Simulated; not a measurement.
# Reading g(r): amorphous 59Ga₂O₃–41In₂O₃ (mol %)

Amorphous 59Ga₂O₃–41In₂O₃ (mol %) at 6.45 g/cm³. The cell comes from a melt at 5000 K, run with the pair potential of Pedone and co-workers (2006) and cooled to 300 K at 10 K/ps; then In took the place of Sc and Ga took the place of Fe. After that the atoms were relaxed with PBE in the fixed cell. At this density PBE finds a pressure of 2.1 GPa: the cell would rather grow. g(r) compares the number of pairs at each distance with that of a uniform spread of atoms; distances are smeared by 0.09 Å.

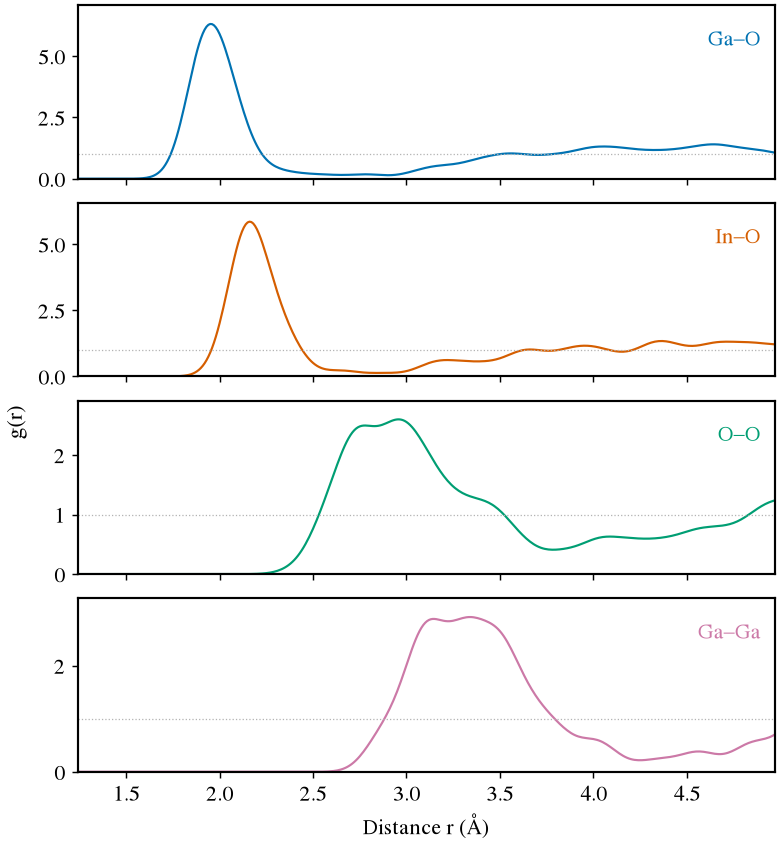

**Whose first peak comes first?** Ga–O, at 1.95 Å.

**How many O neighbours has a Ga atom, and does the number depend on a cutoff?** g(r) of Ga–O peaks at 2.0 Å. Counted to 2.7 Å, a Ga atom has 5.4 O neighbours on average, and 0.1 Å less or more makes that 5.3 or 5.5.

Values given without a source come from calculations.

Run time: 2.1 min on 4 threads of Arm Neoverse V2, shared host (relaxation of atoms, PBE, In14Ga20O51, 85 atoms, k-mesh 1×1×1, cutoff 420 eV).
